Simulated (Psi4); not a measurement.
**A workflow on BF (SMILES [B]F)**

Wanted: a geometry optimisation (HF-3c/MINIX), then the harmonic vibrations, then a single-point energy (CCSD(T)/cc-pVDZ) of BF. 

The results are computed with Psi4 1.11.

## (1) Starting point

BF: 2 atoms, total charge 0, spin state singlet. SMILES: `[B]F`. All atoms were displaced at random from a relaxed shape. The run starts from this shape.

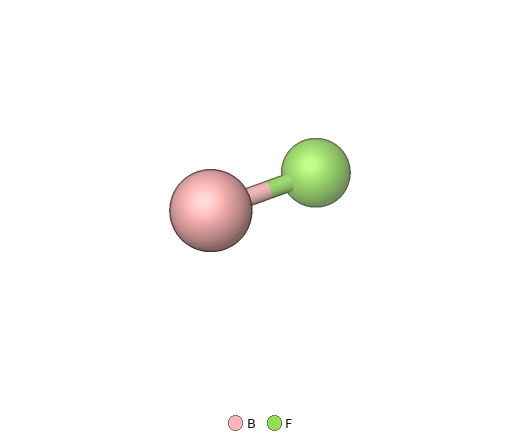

Viewed from a chosen angle; boron pink, fluorine green.

## (2) A structure relaxation at HF-3c/MINIX (density fitting) (run 1)

Contents of bf.dat:

```
memory 1600 MB

molecule {
  B     -0.048229    -0.088446    -0.011891
  F     -0.073367    -0.010372     1.326411
}

set geom_maxiter 60

e_tot, wfn = optimize('hf-3c', return_wfn=True)
print_variables()
```

Started as:

```
$ psi4 bf.dat bf.out -n 1
```

bf.out:

```text
Psi4 1.11 release

gradient() will perform analytic gradient computation.

   => Loading Basis Set <=

    Name: MINIX
    Role: ORBITAL
    Keyword: BASIS

   => HF3C: Empirical Dispersion <=

        s6 =       1.000000
        s8 =       0.877700
        a1 =       0.417100
        a2 =       2.914900

         ---------------------------------------------------------
                                   SCF
                              RHF Reference
                        1 Threads,   1525 MiB Core
         ---------------------------------------------------------

  ==> Geometry <==

    Molecular point group: c2v
    Full point group: C_inf_v

    Geometry (in Angstrom), charge = 0, multiplicity = 1:

       Center              X                  Y                   Z               Mass
    ------------   -----------------  -----------------  -----------------  -----------------
         B            0.000000000000     0.000000000000    -0.848892124291    11.009305360000
         F            0.000000000000     0.000000000000     0.491920954302    18.998403162730

  Running in c2v symmetry.

  Rotational constants: A = ************  B =      1.34529  C =      1.34529 [cm^-1]
  Rotational constants: A = ************  B =  40330.77242  C =  40330.77242 [MHz]
  Nuclear repulsion =   17.760100091768166

  Charge       = 0
  Multiplicity = 1
  Electrons    = 14
  Nalpha       = 7
  Nbeta        = 7

  ==> Algorithm <==

  SCF Algorithm Type is DF.
  DIIS enabled.
  MOM disabled.
  Fractional occupation disabled.
  Guess Type is SAD.
  Energy threshold   = 1.00e-08
  Density threshold  = 1.00e-08
  Integral threshold = 1.00e-12

  ==> Primary Basis <==

  Basis Set: MINIX
    Blend: MINIX
    Number of shells: 6
    Number of basis functions: 10
    Number of Cartesian functions: 10
    Spherical Harmonics?: true
    Max angular momentum: 1

   => Loading Basis Set <=

    Name: (MINIX AUX)
    Role: JKFIT
    Keyword: DF_BASIS_SCF

  ==> Integral Setup <==

  DFHelper Memory: AOs need 0.000 GiB; user supplied 1.118 GiB.
  SCF_SUBTYPE=INCORE selected. In-core MEM_DF algorithm will be used.
  Using in-core AOs.

  ==> MemDFJK: Density-Fitted J/K Matrices <==

    J tasked:                   Yes
    K tasked:                   Yes
    wK tasked:                   No
    Memory [MiB]:              1144
    Algorithm:                 Core
    Schwarz Cutoff:           1E-12
    Mask sparsity (%):       0.0000
    Fitting Condition:        1E-10

   => Auxiliary Basis Set <=

  Basis Set: (MINIX AUX)
    Blend: DEF2-UNIVERSAL-JKFIT
    Number of shells: 50
    Number of basis functions: 152
    Number of Cartesian functions: 182
    Spherical Harmonics?: true
    Max angular momentum: 4

  Minimum eigenvalue in the overlap matrix is 3.4396029113E-01.
  Reciprocal condition number of the overlap matrix is 2.0213805921E-01.
    Using symmetric orthogonalization.

  ==> Pre-Iterations <==

  SCF Guess: Superposition of Atomic Densities via on-the-fly atomic UHF (no occupation information).

   -------------------------
    Irrep   Nso     Nmo
   -------------------------
     A1         6       6
     A2         0       0
     B1         2       2
     B2         2       2
   -------------------------
    Total      10      10
   -------------------------

  ==> Iterations <==

                           Total Energy        Delta E     RMS |[F,P]|

   @DF-RHF iter SAD:  -122.41833805200910   -1.22418e+02   0.00000e+00
   @DF-RHF iter   1:  -123.29851596561471   -8.80178e-01   1.93694e-02 DIIS/ADIIS
   @DF-RHF iter   2:  -123.31174551608407   -1.32296e-02   5.74356e-03 DIIS/ADIIS
   @DF-RHF iter   3:  -123.31271828758435   -9.72772e-04   1.01253e-03 DIIS/ADIIS
   @DF-RHF iter   4:  -123.31276635660736   -4.80690e-05   8.13687e-05 DIIS
   @DF-RHF iter   5:  -123.31276669793309   -3.41326e-07   1.46550e-05 DIIS
   @DF-RHF iter   6:  -123.31276670556578   -7.63269e-09   6.14209e-07 DIIS
   @DF-RHF iter   7:  -123.31276670558687   -2.10889e-11   1.50125e-07 DIIS
   @DF-RHF iter   8:  -123.31276670558857   -1.70530e-12   7.49717e-09 DIIS
  Energy and wave function converged.

  ==> Post-Iterations <==

    Orbital Energies [Eh]
    ---------------------

    Doubly Occupied:

       1A1   -26.037529     2A1    -7.561718     3A1    -1.609932
       4A1    -0.741944     1B1    -0.647177     1B2    -0.647177
       5A1    -0.364345

    Virtual:

       2B1     0.182886     2B2     0.182886     6A1     0.545329

    Final Occupation by Irrep:
             A1    A2    B1    B2
    DOCC [     5,    0,    1,    1 ]
    NA   [     5,    0,    1,    1 ]
    NB   [     5,    0,    1,    1 ]

  @DF-RHF Final Energy:  -123.31276670558857

   => Energetics <=

    Nuclear Repulsion Energy =             17.7601000917681660
    One-Electron Energy =                -206.8836598764001735
    Two-Electron Energy =                  65.8320063633262293
    Total Energy =                       -123.3127667055885723

Computation Completed

Properties will be evaluated at   0.000000,   0.000000,   0.000000 [a0]

Properties computed using the SCF density matrix

 Multipole Moments:

 ------------------------------------------------------------------------------------
     Multipole            Electronic (a.u.)      Nuclear  (a.u.)        Total (a.u.)
 ------------------------------------------------------------------------------------

[... 2 lines left out ...]
 Dipole Y            :          0.0000000            0.0000000            0.0000000
[... 88 lines left out ...]
	                                 ==> Convergence Check <==
[... 6 lines left out ...]
	   Step    Total Energy     Delta E     Max Force     RMS Force      Max Disp      RMS Disp   ~
[... 97 lines left out ...]
                           Total Energy        Delta E     RMS |[F,P]|
[... 2 lines left out ...]
   @DF-RHF iter   1:  -123.31597986870094    1.60896e-02   1.78750e-03 DIIS/ADIIS
[... 1 line left out ...]
   @DF-RHF iter   3:  -123.31608279602300   -1.08456e-05   1.95566e-04 DIIS/ADIIS
[... 1 line left out ...]
   @DF-RHF iter   5:  -123.31608489467014   -2.30962e-08   3.22377e-06 DIIS
[... 1 line left out ...]
   @DF-RHF iter   7:  -123.31608489539620   -1.98952e-13   5.14870e-09 DIIS
[... 4 lines left out ...]
    Final Occupation by Irrep:
[... 9 lines left out ...]
    Nuclear Repulsion Energy =             18.4498535228138607
[... 1 line left out ...]
    Two-Electron Energy =                  66.2721154545027673
[... 15 lines left out ...]
 Dipole X            :          0.0000000            0.0000000            0.0000000
[... 1 line left out ...]
 Dipole Z            :         -0.1006254            0.3325784            0.2319530
[... 68 lines left out ...]
	Measures of convergence in internal coordinates in au.
[... 6 lines left out ...]
	  Convergence Criteria     1.00e-06 *    3.00e-04 *             o    1.20e-03 *             o
[... 63 lines left out ...]
   @DF-RHF iter   0:  -123.32048666497128   -1.23320e+02   6.81593e-03
[... 1 line left out ...]
   @DF-RHF iter   2:  -123.31624962175175   -9.79173e-06   1.55261e-04 DIIS/ADIIS
[... 1 line left out ...]
   @DF-RHF iter   4:  -123.31625098580666   -2.15741e-07   5.59480e-06 DIIS
[... 1 line left out ...]
   @DF-RHF iter   6:  -123.31625098814141   -7.12248e-11   1.44133e-08 DIIS
[... 1 line left out ...]
  Energy and wave function converged.
[... 9 lines left out ...]
  @DF-RHF Final Energy:  -123.31625098814150
[... 4 lines left out ...]
    One-Electron Energy =                -208.3975662936156823
[... 1 line left out ...]
    Total Energy =                       -123.3162509881415048
[... 15 lines left out ...]
 Dipole Y            :          0.0000000            0.0000000            0.0000000
[... 67 lines left out ...]
	                                 ==> Convergence Check <==
[... 6 lines left out ...]
	   Step    Total Energy     Delta E     Max Force     RMS Force      Max Disp      RMS Disp
[... 63 lines left out ...]
                           Total Energy        Delta E     RMS |[F,P]|
[... 2 lines left out ...]
   @DF-RHF iter   1:  -123.31625810809035   -7.85108e-04   1.22501e-04 DIIS/ADIIS
[... 1 line left out ...]
   @DF-RHF iter   3:  -123.31625859269502   -5.12010e-08   1.36133e-05 DIIS
[... 1 line left out ...]
   @DF-RHF iter   5:  -123.31625860250630   -1.03597e-10   2.17322e-07 DIIS
[... 1 line left out ...]
  Energy and wave function converged.
[... 9 lines left out ...]
  @DF-RHF Final Energy:  -123.31625860250945
[... 4 lines left out ...]
    One-Electron Energy =                -208.3158518832265429
[... 1 line left out ...]
    Total Energy =                       -123.3162586025094498
[... 15 lines left out ...]
 Dipole Y            :          0.0000000            0.0000000            0.0000000
[... 67 lines left out ...]
	                                 ==> Convergence Check <==
[... 6 lines left out ...]
	   Step    Total Energy     Delta E     Max Force     RMS Force      Max Disp      RMS Disp
[... 63 lines left out ...]
                           Total Energy        Delta E     RMS |[F,P]|
[... 2 lines left out ...]
   @DF-RHF iter   1:  -123.31625890388007    1.67009e-04   2.53294e-05 DIIS
[... 1 line left out ...]
   @DF-RHF iter   3:  -123.31625892456942   -2.18304e-09   2.80973e-06 DIIS
[... 1 line left out ...]
   @DF-RHF iter   5:  -123.31625892498676   -4.37694e-12   4.48006e-08 DIIS
[... 1 line left out ...]
  Energy and wave function converged.
[... 8 lines left out ...]
       1A1   -26.073815     2A1    -7.558805     3A1    -1.650132
       4A1    -0.771868     1B1    -0.677508     1B2    -0.677508
       5A1    -0.358951

    Virtual:

       2B1     0.195832     2B2     0.195832     6A1     0.598286

    Final Occupation by Irrep:
             A1    A2    B1    B2
    DOCC [     5,    0,    1,    1 ]
    NA   [     5,    0,    1,    1 ]
    NB   [     5,    0,    1,    1 ]

  @DF-RHF Final Energy:  -123.31625892498693

   => Energetics <=

    Nuclear Repulsion Energy =             18.6470911455643993
    One-Electron Energy =                -208.3327163108662319
    Two-Electron Energy =                  66.3977697523048249
    Total Energy =                       -123.3162589249869256

Computation Completed

Properties will be evaluated at   0.000000,   0.000000,   0.000000 [a0]

Properties computed using the SCF density matrix

 Multipole Moments:

 ------------------------------------------------------------------------------------
     Multipole            Electronic (a.u.)      Nuclear  (a.u.)        Total (a.u.)
 ------------------------------------------------------------------------------------

 L = 1.  Multiply by 2.5417464519 to convert [e a0] to [Debye]
 Dipole X            :          0.0000000            0.0000000            0.0000000
 Dipole Y            :          0.0000000            0.0000000            0.0000000
 Dipole Z            :         -0.0736953            0.3290605            0.2553653
 Magnitude           :                                                    0.2553653

 ------------------------------------------------------------------------------------

	total time  =          0 seconds =       0.00 minutes

         ------------------------------------------------------------
                                   SCF GRAD
         ------------------------------------------------------------

  ==> Geometry <==

    Molecular point group: c2v
    Full point group: C_inf_v

    Geometry (in Angstrom), charge = 0, multiplicity = 1:

       Center              X                  Y                   Z               Mass
    ------------   -----------------  -----------------  -----------------  -----------------
         B            0.000000000000     0.000000000000    -0.808512650945    11.009305360000
         F            0.000000000000     0.000000000000     0.468521621814    18.998403162730

  Nuclear repulsion =   18.647091145564399

   => Auxiliary Basis Set <=

  Basis Set: (MINIX AUX)
    Blend: DEF2-UNIVERSAL-JKFIT
    Number of shells: 50
    Number of basis functions: 152
    Number of Cartesian functions: 182
    Spherical Harmonics?: true
    Max angular momentum: 4

  -Total Gradient:
     Atom            X                  Y                   Z
    ------   -----------------  -----------------  -----------------
       1        0.000000000000     0.000000000000     0.000126232135
       2       -0.000000000000     0.000000000000    -0.000126232135

	total time  =          0 seconds =       0.00 minutes

    			-----------------------------------------

    			 OPTKING 3.0: for geometry optimizations

    			        with contributions from

    			-----------------------------------------

	                            ===> Fragment 1 <==

	 Z (Atomic Numbers)          Masses                          Geom
	       5.000000            11.009305          0.00000000  0.00000000 -1.52786748
	       9.000000            18.998403          0.00000000  0.00000000  0.88537755

	 - Coordinate -           - BOHR/RAD -       - ANG/DEG -
	 R(1,2)           =         2.413245           1.277034

	        --- Internal Coordinate Step in ANG or DEG, aJ/ANG or AJ/DEG ---
	-------------------------------------------------------------------------------
	           Coordinate      Previous         Force          Change          New
	           ----------      --------        ------          ------        ------
	               R(1,2)       1.27703        0.00104        0.00015       1.27718
	-------------------------------------------------------------------------------

	                                 ==> Convergence Check <==

	Measures of convergence in internal coordinates in au.

	Criteria marked as inactive (o), active & met (*), and active & unmet ( ).

	----------------------------------------------------------------------------------------------
	   Step    Total Energy     Delta E     Max Force     RMS Force      Max Disp      RMS Disp
	----------------------------------------------------------------------------------------------
	  Convergence Criteria     1.00e-06 *    3.00e-04 *             o    1.20e-03 *             o
	----------------------------------------------------------------------------------------------
	     5    -123.31625892   -3.22e-07 *    1.26e-04 *    1.26e-04 o    2.78e-04 *    2.78e-04 o  ~
	----------------------------------------------------------------------------------------------

Next Geometry in Ang
	Fragment 1 (Ang)

	    B   0.0000000000   0.0000000000  -0.8085863357
	    F   0.0000000000   0.0000000000   0.4685953066

    Final optimized geometry and variables:
    Molecular point group: c2v
    Full point group: C_inf_v

    Geometry (in Angstrom), charge = 0, multiplicity = 1:

    B            0.000000000000     0.000000000000    -0.808512650945
    F            0.000000000000     0.000000000000     0.468521621814

  Variable Map:
  ----------------------------------------------------------------------------
  "CURRENT ENERGY"                    =>    -123.316258924987
  "CURRENT REFERENCE ENERGY"          =>    -123.316258924987
  "DD SOLVATION ENERGY"               =>       0.000000000000
  "DISPERSION CORRECTION ENERGY"      =>      -0.002200222190
  "HF KINETIC ENERGY"                 =>     124.183125916066
  "HF POTENTIAL ENERGY"               =>    -247.499384841053
  "HF TOTAL ENERGY"                   =>    -123.287855412997
  "HF VIRIAL RATIO"                   =>       1.993019446203
  "HF3C DISPERSION CORRECTION ENERGY" =>      -0.002200222190
  "NUCLEAR REPULSION ENERGY"          =>      18.647091145564
  "ONE-ELECTRON ENERGY"               =>    -208.332716310866
  "OPTIMIZATION ITERATIONS"           =>       5.000000000000
  "PCM POLARIZATION ENERGY"           =>       0.000000000000
  "PE ENERGY"                         =>       0.000000000000
  "SCF ITERATION ENERGY"              =>    -123.316258924987
  "SCF ITERATIONS"                    =>       6.000000000000
  "SCF TOTAL ENERGY"                  =>    -123.316258924987
  "TWO-ELECTRON ENERGY"               =>      66.397769752305

  Array Variable Map:
  ----------------------------------------------------------------------------
  "-D GRADIENT"                       =>       0.000000000000 ... 0.068952002952 2 by 3
  "CURRENT DIPOLE"                    =>       0.000000000000 ... 0.255365255690 1 by 3
  "CURRENT GRADIENT"                  =>       0.000000000000 ... -0.000126232135 2 by 3
  "DISPERSION CORRECTION GRADIENT"    =>       0.000000000000 ... 0.000042435714 2 by 3
  "HF TOTAL GRADIENT"                 =>       0.000000000000 ... -0.000126232135 2 by 3
  "HF3C DISPERSION CORRECTION GRADIENT" =>       0.000000000000 ... 0.000042435714 2 by 3
  "SCF DIPOLE"                        =>       0.000000000000 ... 0.255365255690 1 by 3
  "SCF TOTAL ENERGIES"                =>    -123.316425913142 ... -123.316258924987 1 by 7
  "SCF TOTAL GRADIENT"                =>       0.000000000000 ... -0.000126232135 2 by 3

    Psi4 run time: 0:00:05.15

[set-up sections that repeat, and orbital energies of the middle runs, are left out above]
```

The script printed:

```text
Optimizer: Optimization complete!
```

Run time: 6.9 s. Hardware: 1 thread of Intel Xeon Platinum 8259CL at 2.50GHz (Skylake/Cascade Lake), shared host; peak memory 0.21 GiB.

Step by step:

| step | energy from the first frame kept (eV) | largest force (eV/Å) |
| --- | --- | --- |
| 0 | 0.0000 | 2.8027 |
| 1 | -0.0903 | 0.6906 |
| 2 | -0.0948 | 0.1525 |
| 3 | -0.0950 | 0.0312 |
| 4 | -0.0950 | 0.0065 |

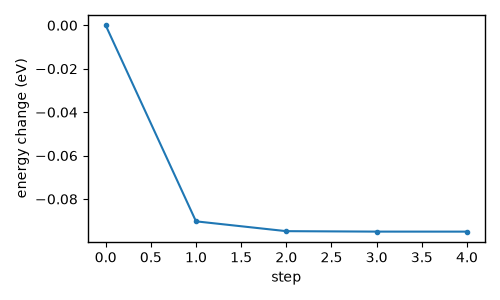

Energy along the run.

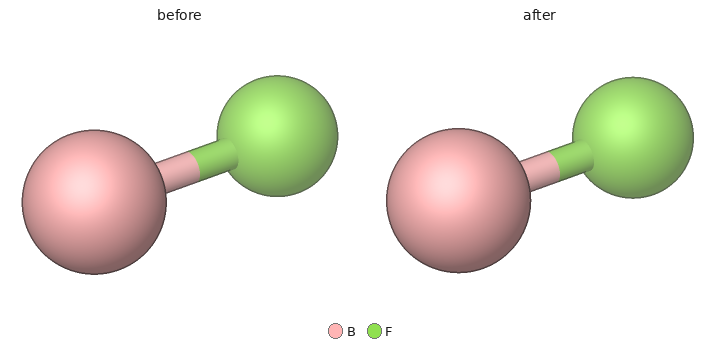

Before and after, at one scale.

After the run. Bond lengths: B1–F2 1.277 Å.

[end of part 1 of 2]
